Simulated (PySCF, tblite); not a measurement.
# C7H19AlN2: geometry, infrared bands and NMR shifts

Aim: predict the infrared bands and NMR shifts of C7H19AlN2 (`C[N+](C)(C)[AlH2-][N]1CCCC1`).

The runs use tblite 0.8.0 and PySCF 2.14.0, with density-fitted response routines of our own; the level of theory stands in each step. All values are computed, except where a source is named. Atoms are numbered from 0 throughout.

## (1) The starting structure

29 atoms, charge 0, multiplicity 1; geometry from: force field or distance geometry start.

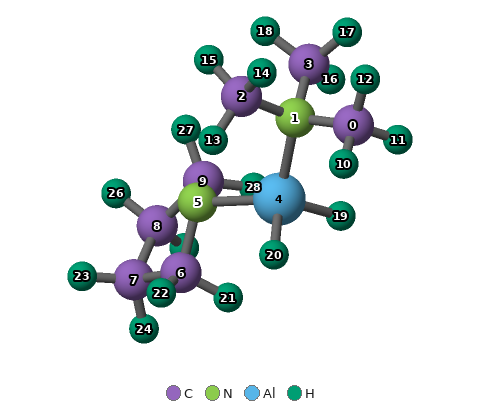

As it starts; carbon purple, nitrogen green, aluminium blue, hydrogen teal, atoms numbered.

## (2) Optimising the geometry with GFN2-xTB

What the job is given:

```
{"job": {"kind": "relax", "xc": "GFN2-xTB", "basis": "xTB"}, "charge": 0, "multiplicity": 1}
C     -2.995300    -0.458100    -0.976500
N     -1.980300    -0.316300     0.042600
C     -2.406500     0.715700     0.960800
C     -1.967300    -1.549900     0.784600
Al    -0.344800     0.072400    -0.811500
N      1.058300     0.542800     0.386400
C      2.014900     1.319500    -0.408600
C      3.350500     1.238800     0.298100
C      3.289800    -0.135800     0.917500
C      1.832100    -0.599500     0.825400
H     -3.089900     0.505800    -1.532500
H     -2.762000    -1.266000    -1.703200
H     -4.004500    -0.658700    -0.545000
H     -1.995900     1.708800     0.642200
H     -3.527800     0.844200     0.890500
H     -2.135900     0.468100     2.022800
H     -1.252500    -2.302900     0.416000
H     -2.987100    -2.008200     0.665000
H     -1.821500    -1.411300     1.892700
H      0.045300    -1.156200    -1.750500
H     -0.586400     1.378100    -1.733400
H      2.096800     0.773500    -1.374900
H      1.677700     2.351600    -0.584100
H      3.520800     2.044400     1.006000
H      4.127400     1.260900    -0.495300
H      3.939200    -0.817600     0.353100
H      3.546100    -0.125400     2.003800
H      1.539000    -0.941900     1.848900
H      1.799800    -1.448900     0.115700
```

On the command line:

```console
> OMP_NUM_THREADS=1 python probes_run.py task.json out
```

One launch serves the whole session: the jobs run in the order shown.

Standard output:

```text
step      E/eV     max force
  0    -859.85564    2.954
  1    -860.24109    1.754
  2    -860.41144    0.886
  3    -860.49062    0.779
  4    -860.56989    0.577
  5    -860.60984    0.689
  6    -860.64813    0.627
  7    -860.68348    0.458
  8    -860.71490    0.487
  9    -860.73782    0.351
 10    -860.75585    0.310
 11    -860.77252    0.287
 12    -860.78904    0.416
 13    -860.80440    0.339
 14    -860.81810    0.260
 15    -860.83047    0.315
 16    -860.84267    0.373
 17    -860.85630    0.370
 18    -860.86988    0.278
 19    -860.88274    0.235
 20    -860.89675    0.367
 21    -860.91156    0.413
 22    -860.92528    0.306
 23    -860.93775    0.271
 24    -860.94987    0.269
 25    -860.96236    0.380
 26    -860.97541    0.350
 27    -860.98996    0.387
 28    -861.00729    0.303
 29    -861.02836    0.411
 30    -861.05108    0.382
 31    -861.07039    0.340
 32    -861.08501    0.270
 33    -861.09220    0.308
 34    -861.09990    0.348
 35    -861.10886    0.192
 36    -861.11763    0.131
 37    -861.12377    0.189
 38    -861.13049    0.225
 39    -861.13594    0.178
 40    -861.14077    0.165
 41    -861.14578    0.138
 42    -861.15213    0.231
 43    -861.15991    0.232
 44    -861.16848    0.177
 45    -861.17663    0.184
 46    -861.18453    0.208
 47    -861.19337    0.274
 48    -861.20365    0.256
 49    -861.21180    0.219
 50    -861.21762    0.290
 51    -861.22347    0.171
 52    -861.22784    0.102
 53    -861.23016    0.094
 54    -861.23271    0.118
 55    -861.23457    0.111
 56    -861.23629    0.079
 57    -861.23767    0.069
 58    -861.23882    0.071
 59    -861.23977    0.056
 60    -861.24065    0.052
 61    -861.24152    0.070
 62    -861.24240    0.078
 63    -861.24329    0.073
 64    -861.24428    0.073
 65    -861.24545    0.083
 66    -861.24676    0.090
 67    -861.24819    0.085
 68    -861.24984    0.093
 69    -861.25198    0.113
 70    -861.25485    0.119
 71    -861.25818    0.109
 72    -861.26130    0.110
 73    -861.26381    0.097
 74    -861.26584    0.103
 75    -861.26790    0.095
 76    -861.26999    0.095
 77    -861.27185    0.083
 78    -861.27348    0.073
 79    -861.27501    0.074
 80    -861.27642    0.080
 81    -861.27763    0.068
 82    -861.27859    0.057
 83    -861.27941    0.071
 84    -861.28021    0.070
 85    -861.28102    0.064
 86    -861.28180    0.056
 87    -861.28253    0.061
 88    -861.28322    0.054
 89    -861.28388    0.049
 90    -861.28448    0.056
 91    -861.28502    0.041
 92    -861.28555    0.041
 93    -861.28614    0.046
 94    -861.28681    0.082
 95    -861.28758    0.098
 96    -861.28854    0.088
 97    -861.28983    0.101
 98    -861.29149    0.103
 99    -861.29331    0.081
100    -861.29480    0.077
101    -861.29589    0.065
102    -861.29679    0.072
103    -861.29771    0.076
104    -861.29860    0.058
105    -861.29937    0.044
106    -861.29975    0.049
107    -861.30013    0.043
108    -861.30054    0.041
109    -861.30103    0.050
110    -861.30148    0.054
111    -861.30207    0.059
112    -861.30284    0.068
113    -861.30373    0.061
114    -861.30464    0.064
115    -861.30554    0.076
116    -861.30662    0.085
117    -861.30813    0.088
118    -861.31123    0.091
119    -861.31294    0.084
120    -861.31466    0.085
121    -861.31643    0.095
122    -861.31864    0.098
123    -861.32118    0.091
124    -861.32344    0.081
125    -861.32565    0.095
126    -861.32776    0.121
127    -861.33138    0.148
128    -861.33608    0.162
129    -861.34207    0.108
130    -861.34481    0.113
131    -861.34802    0.096
132    -861.34996    0.122
133    -861.35216    0.137
134    -861.35451    0.197
135    -861.35857    0.135
136    -861.36214    0.108
137    -861.36435    0.106
138    -861.36744    0.102
139    -861.37053    0.137
140    -861.37277    0.101
141    -861.36513    0.412
142    -861.37541    0.080
143    -861.37660    0.074
144    -861.37970    0.094
145    -861.38143    0.088
146    -861.38252    0.061
147    -861.38340    0.064
148    -861.38466    0.063
149    -861.38592    0.112
150    -861.38725    0.122
151    -861.38862    0.086
152    -861.38982    0.089
153    -861.39120    0.070
154    -861.39245    0.072
155    -861.39332    0.061
156    -861.39408    0.045
157    -861.39453    0.032
158    -861.39476    0.034
159    -861.39496    0.025
160    -861.39509    0.020
161    -861.39521    0.018
162    -861.39529    0.016
163    -861.39539    0.016
164    -861.39546    0.017
165    -861.39553    0.016
166    -861.39563    0.015
167    -861.39574    0.019
168    -861.39588    0.025
169    -861.39604    0.023
170    -861.39624    0.024
171    -861.39651    0.032
172    -861.39686    0.045
173    -861.39729    0.042
174    -861.39773    0.037
175    -861.39806    0.034
176    -861.39831    0.048
177    -861.39856    0.026
178    -861.39886    0.029
179    -861.39905    0.026
180    -861.39925    0.026
181    -861.39945    0.024
182    -861.39962    0.022
183    -861.39975    0.023
184    -861.39987    0.023
185    -861.40001    0.021
186    -861.40017    0.026
187    -861.40033    0.024
188    -861.40047    0.021
189    -861.40060    0.021
190    -861.40071    0.016
191    -861.40078    0.014
192    -861.40082    0.014
193    -861.40087    0.013
194    -861.40091    0.012
195    -861.40096    0.013
196    -861.40100    0.013
197    -861.40104    0.012
198    -861.40109    0.015
199    -861.40115    0.015
200    -861.40120    0.013
201    -861.40126    0.014
202    -861.40132    0.015
203    -861.40140    0.017
204    -861.40149    0.019
205    -861.40159    0.015
206    -861.40167    0.015
207    -861.40173    0.014
208    -861.40178    0.013
209    -861.40183    0.012
210    -861.40188    0.012
211    -861.40191    0.009
```

Hardware: 1 thread of Arm Neoverse V2, shared host.

Relaxation path: (not every step is listed)

| step | energy from step 0 (eV) | largest force (eV/Å) |
| --- | --- | --- |
| 0 | 0.0000 | 2.9544 |
| 1 | -0.3854 | 1.7539 |
| 2 | -0.5558 | 0.8864 |
| 3 | -0.6350 | 0.7794 |
| 4 | -0.7142 | 0.5771 |
| 5 | -0.7542 | 0.6888 |
| 6 | -0.7925 | 0.6271 |
| 7 | -0.8278 | 0.4585 |
| 8 | -0.8593 | 0.4874 |
| 27 | -1.1343 | 0.3871 |
| 46 | -1.3289 | 0.2077 |
| 65 | -1.3898 | 0.0833 |
| 84 | -1.4246 | 0.0705 |
| 103 | -1.4421 | 0.0759 |
| 122 | -1.4630 | 0.0984 |
| 141 | -1.5095 | 0.4116 |
| 160 | -1.5394 | 0.0201 |
| 179 | -1.5434 | 0.0264 |
| 198 | -1.5454 | 0.0152 |
| 206 | -1.5460 | 0.0148 |
| 207 | -1.5461 | 0.0139 |
| 208 | -1.5461 | 0.0132 |
| 209 | -1.5462 | 0.0119 |
| 210 | -1.5462 | 0.0117 |
| 211 | -1.5463 | 0.0095 |

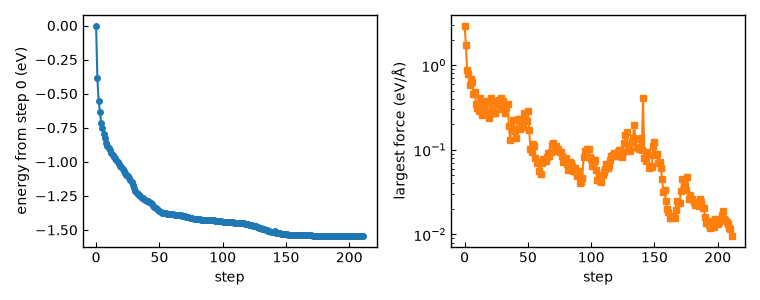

Energy and largest force along the relaxation.

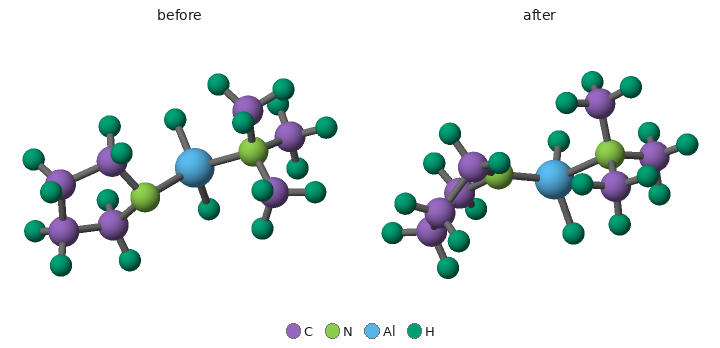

Before and after, at one scale.

Distances of close pairs at the start and the end, largest changes first:

| bond | before (Å) | after (Å) | change (Å) |
| --- | --- | --- | --- |
| N1–Al4 | 1.886 | 2.039 | +0.153 |
| Al4–N5 | 1.904 | 1.801 | -0.103 |
| Al4–H20 | 1.617 | 1.568 | -0.049 |
| C3–H18 | 1.126 | 1.088 | -0.038 |
| C2–H15 | 1.124 | 1.088 | -0.035 |
| C2–H14 | 1.131 | 1.096 | -0.035 |
| C2–H13 | 1.121 | 1.090 | -0.031 |
| C7–C8 | 1.509 | 1.539 | +0.030 |

The end geometry stands in the next job.

## (3) Vibrational analysis with GFN2-xTB

What the job is given:

```
{"job": {"kind": "ir", "xc": "GFN2-xTB", "basis": "xTB"}, "charge": 0, "multiplicity": 1}
C     -3.104067    -0.020408    -0.775509
N     -1.936070    -0.332266     0.028371
C     -2.003785     0.362412     1.301346
C     -1.817690    -1.767938     0.209615
Al    -0.349548     0.345422    -1.058076
N      1.122732    -0.105693    -0.123718
C      2.237063     0.404411    -0.905781
C      3.087705     1.205899     0.088646
C      2.791799     0.530948     1.439814
C      1.759447    -0.561384     1.092454
H     -3.124228     1.051572    -0.967800
H     -3.021497    -0.532761    -1.732789
H     -4.033557    -0.319626    -0.279382
H     -1.994483     1.435966     1.111945
H     -2.906376     0.097278     1.863774
H     -1.123294     0.115165     1.891069
H     -1.668969    -2.229238    -0.767125
H     -2.707844    -2.194423     0.685460
H     -0.939651    -1.980456     0.816585
H     -0.563488    -0.479025    -2.373372
H     -0.694503     1.874201    -1.099362
H      2.833159    -0.418498    -1.326409
H      1.857096     1.006278    -1.736758
H      2.763493     2.245508     0.098916
H      4.145502     1.174165    -0.168484
H      3.685889     0.103287     1.892038
H      2.362277     1.246693     2.139977
H      1.035952    -0.716938     1.895613
H      2.287026    -1.512601     0.915820
```

Standard output:

```text
mode    cm-1     km/mol
  1      37.5      2.34
  2      56.1      1.23
  3      64.0      0.88
  4      93.3      0.45
  5     101.6      1.30
  6     128.2      0.30
  7     134.5      0.49
  8     151.9      1.03
  9     191.0      0.14
 10     232.8      0.08
 11     246.9      0.18
 12     297.1      1.93
 13     333.6      0.36
 14     419.8      4.96
 15     422.7      1.36
 16     445.1     53.21
 17     477.8     38.52
 18     490.9     12.23
 19     523.9      0.89
 20     631.3      0.63
 21     674.9    207.01
 22     713.9    469.93
 23     807.2    296.37
 24     842.3     81.23
 25     872.6      1.74
 26     884.0     21.04
 27     955.9      7.85
 28     975.3     12.99
 29     987.9      1.60
 30    1020.8     51.35
 31    1021.2      0.02
 32    1043.2      9.01
 33    1044.6      5.57
 34    1075.5      9.44
 35    1080.4      9.91
 36    1088.4      0.53
 37    1097.5     12.06
 38    1149.7     37.86
 39    1173.8      3.86
 40    1182.2      4.26
 41    1215.9      2.65
 42    1219.7      6.98
 43    1255.9     47.05
 44    1265.3      1.30
 45    1273.9      5.47
 46    1288.6      5.10
 47    1299.3     12.78
 48    1307.6     10.50
 49    1314.2     30.12
 50    1402.4      2.91
 51    1403.8      1.34
 52    1426.7      5.55
 53    1453.6      0.20
 54    1466.8      0.87
 55    1467.7      1.37
 56    1471.1     10.96
 57    1471.8      7.60
 58    1472.5      9.32
 59    1484.3      2.71
 60    1488.9      9.63
 61    1489.0     22.44
 62    1501.8      0.75
 63    1659.0    453.85
 64    1687.1    131.84
 65    2825.1     74.57
 66    2842.5    125.71
 67    2924.2     58.44
 68    2925.6     21.68
 69    2929.2     25.58
 70    2934.8    137.72
 71    2952.0     67.33
 72    2983.9      2.93
 73    2998.9      4.54
 74    3000.0     52.30
 75    3001.3     40.08
 76    3002.1     74.82
 77    3009.2     52.01
 78    3011.9     17.52
 79    3016.4     13.05
 80    3024.1      1.29
 81    3028.5     22.88
```

Which atoms move in the most intense modes:

| cm⁻¹ | km/mol | atoms |
| --- | --- | --- |
| 675 | 207.0 | H19 19 %, H20 19 %, C9 16 %, N5 12 % |
| 714 | 469.9 | H20 27 %, H19 26 %, Al4 13 % |
| 807 | 296.4 | H19 37 %, H20 37 % |
| 842 | 81.2 | H24 12 %, H25 11 %, H23 11 %, H26 10 % |
| 1659 | 453.9 | H20 56 %, H19 39 % |
| 1687 | 131.8 | H19 58 %, H20 40 % |
| 2842 | 125.7 | H21 89 % |
| 2935 | 137.7 | H12 65 %, H17 18 % |

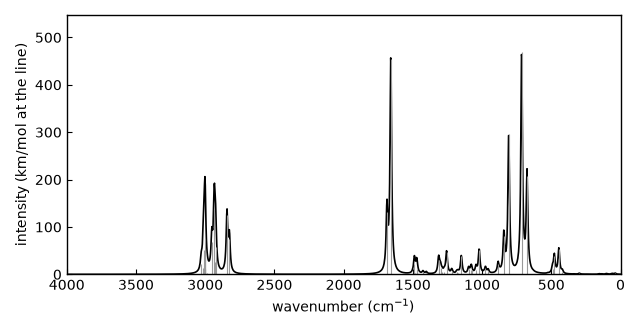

The infrared spectrum from these modes, unscaled. Lines are broadened to a width of 14 cm⁻¹ (Lorentzian).

## (4) Relaxing the molecule at PBE0-D3(BJ)/def2-SVP

What the job is given:

```
{"job": {"xc": "PBE0", "basis": "def2-SVP", "d3": "d3bj", "grid": 1, "shake": 0.01, "kind": "geom"}, "charge": 0, "multiplicity": 1}
C     -3.083660    -0.045960    -0.771330
N     -1.941750    -0.336790     0.026220
C     -2.023980     0.360090     1.292690
C     -1.784460    -1.765680     0.206090
Al    -0.352360     0.338740    -1.068630
N      1.118820    -0.100870    -0.126100
C      2.246640     0.402410    -0.905540
C      3.103160     1.211350     0.083590
C      2.789970     0.536350     1.459160
C      1.756750    -0.563820     1.102480
H     -3.133090     1.048650    -0.958970
H     -3.015690    -0.531850    -1.726090
H     -4.061840    -0.309410    -0.288980
H     -2.011170     1.438730     1.118950
H     -2.910820     0.086510     1.864040
H     -1.123820     0.129220     1.898540
H     -1.667030    -2.218120    -0.769180
H     -2.717100    -2.188580     0.691290
H     -0.941800    -1.988280     0.818880
H     -0.588430    -0.472120    -2.368460
H     -0.710890     1.874810    -1.109000
H      2.840730    -0.438840    -1.335550
H      1.864190     1.017840    -1.758340
H      2.758510     2.248790     0.092820
H      4.161410     1.162250    -0.164940
H      3.675400     0.117350     1.891820
H      2.358550     1.229510     2.156800
H      1.043480    -0.709400     1.906990
H      2.290520    -1.518990     0.907820
```

Standard output:

```text
step   0  E = -629.20810505  max force = 0.037830
step   1  E = -629.21860808  max force = 0.010034
step   2  E = -629.21997796  max force = 0.007229
step   3  E = -629.22036562  max force = 0.001308
step   4  E = -629.22045260  max force = 0.001336
step   5  E = -629.22051567  max force = 0.001009
step   6  E = -629.22054033  max force = 0.001049
step   7  E = -629.22056592  max force = 0.001141
step   8  E = -629.22058665  max force = 0.001420
step   9  E = -629.22062367  max force = 0.002298
step  10  E = -629.22071876  max force = 0.002159
step  11  E = -629.22102695  max force = 0.004294
step  12  E = -629.22168323  max force = 0.008791
step  13  E = -629.22242040  max force = 0.017418
step  14  E = -629.22378305  max force = 0.009366
step  15  E = -629.22675464  max force = 0.010971
step  16  E = -629.22915497  max force = 0.005590
step  17  E = -629.23044038  max force = 0.004939
step  18  E = -629.23113733  max force = 0.002852
step  19  E = -629.23150678  max force = 0.001695
step  20  E = -629.23167998  max force = 0.001898
step  21  E = -629.23177479  max force = 0.001294
step  22  E = -629.23180905  max force = 0.000478
step  23  E = -629.23182344  max force = 0.000374
optimisation converged
```

Wall time 15 min (1 thread of Arm Neoverse V2, shared host); peak memory 1 GiB.

Along the way:

| step | energy from step 0 (eV) | largest force component (eV/Å) |
| --- | --- | --- |
| 0 | 0.0000 | 1.9453 |
| 1 | -0.2858 | 0.5160 |
| 2 | -0.3231 | 0.3717 |
| 3 | -0.3336 | 0.0673 |
| 4 | -0.3360 | 0.0687 |
| 5 | -0.3377 | 0.0519 |
| 6 | -0.3384 | 0.0539 |
| 7 | -0.3391 | 0.0587 |
| 8 | -0.3396 | 0.0730 |
| 9 | -0.3406 | 0.1182 |
| 10 | -0.3432 | 0.1110 |
| 11 | -0.3516 | 0.2208 |
| 12 | -0.3695 | 0.4521 |
| 13 | -0.3895 | 0.8957 |
| 14 | -0.4266 | 0.4816 |
| 15 | -0.5075 | 0.5642 |
| 16 | -0.5728 | 0.2874 |
| 17 | -0.6078 | 0.2540 |
| 18 | -0.6267 | 0.1467 |
| 19 | -0.6368 | 0.0872 |
| 20 | -0.6415 | 0.0976 |
| 21 | -0.6441 | 0.0665 |
| 22 | -0.6450 | 0.0246 |
| 23 | -0.6454 | 0.0192 |

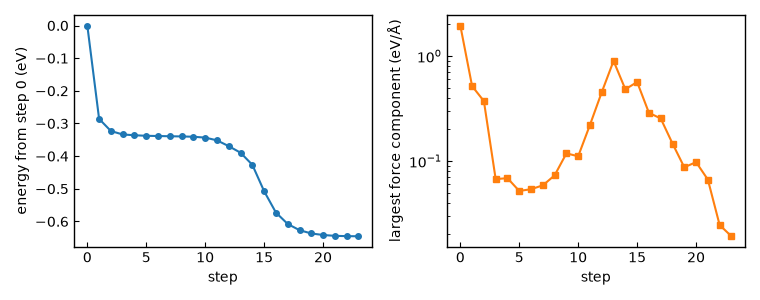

Energy and largest force along the relaxation.

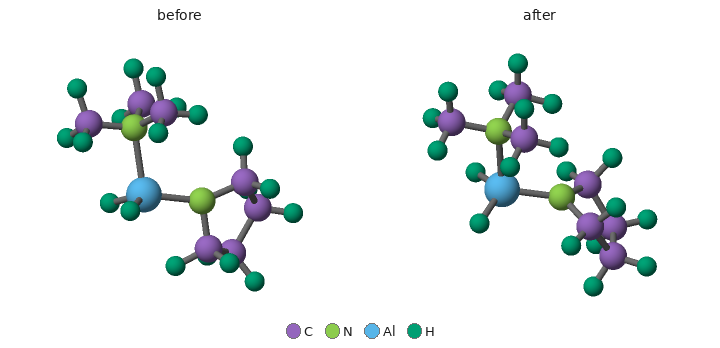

Before and after, at one scale.

Close pairs (by a distance rule), those that changed most:

| bond | before (Å) | after (Å) | change (Å) |
| --- | --- | --- | --- |
| Al4–H19 | 1.550 | 1.609 | +0.059 |
| N1–Al4 | 2.045 | 2.089 | +0.045 |
| C0–N1 | 1.423 | 1.463 | +0.040 |
| C3–H18 | 1.065 | 1.098 | +0.033 |
| C8–H25 | 1.071 | 1.101 | +0.030 |
| Al4–H20 | 1.578 | 1.608 | +0.030 |
| C3–H17 | 1.133 | 1.105 | -0.029 |
| C8–H26 | 1.074 | 1.100 | +0.026 |

The end geometry stands in the next job.

| at the end point | value |
| --- | --- |
| point group (found at 0.08 Å tolerance) | C1 |
| rotational constants (GHz, main isotopes) | 2.353, 0.588, 0.573 |
| dipole moment (D) | 4.67 |

(Part 1 of 2 ends here.)
